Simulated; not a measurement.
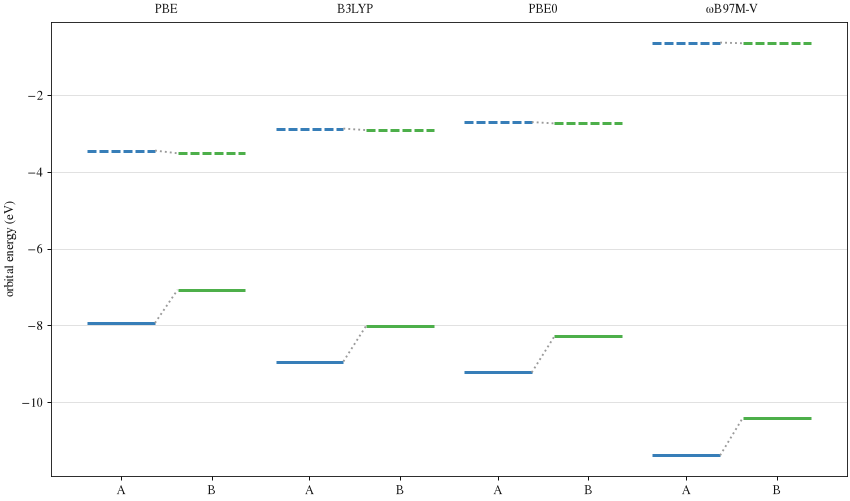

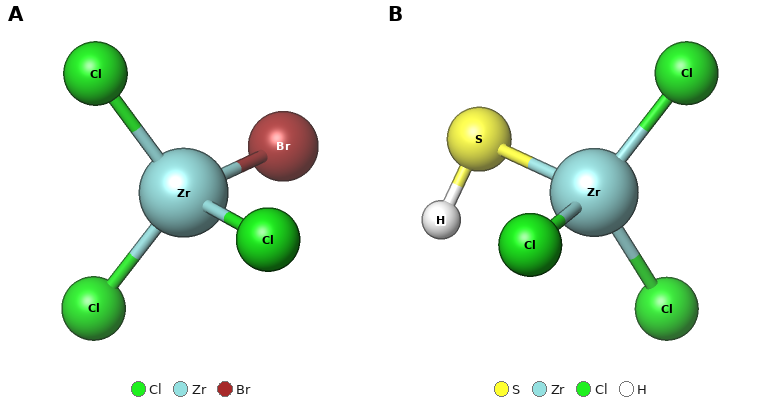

One change: A, ZrBrCl₃ (SMILES [Cl][Zr]([Cl])([Cl])[Br]), becomes B, ZrHSCl₃ (SMILES [SH][Zr]([Cl])([Cl])[Cl]). Br on Zr is replaced by SH. HOMO (solid) and LUMO (dashed) computed in def2-TZVPP at PBE0-D4/def2-TZVP geometries, both minima by their frequencies, gas phase.

### What does the change do to HOMO and LUMO?

PBE: the HOMO rises by 0.86 eV, the LUMO falls by 0.07 eV, and the separation goes from 4.49 to 3.56 eV. B3LYP: the HOMO rises by 0.92 eV, the LUMO falls by 0.04 eV, and the separation goes from 6.07 to 5.11 eV. PBE0: the HOMO rises by 0.94 eV, the LUMO falls by 0.04 eV, and the separation goes from 6.52 to 5.55 eV. ωB97M-V: the HOMO rises by 0.98 eV, the LUMO falls by 0.02 eV, and the separation goes from 10.76 to 9.76 eV.

### Do the functionals agree on the effect?

They agree on the direction for both levels; the HOMO shift lies between 0.86 and 0.98 eV and the LUMO shift between −0.07 and −0.02 eV, while the separations themselves differ by up to 6.3 eV between functionals.

Known limits of this run: core potentials past krypton.
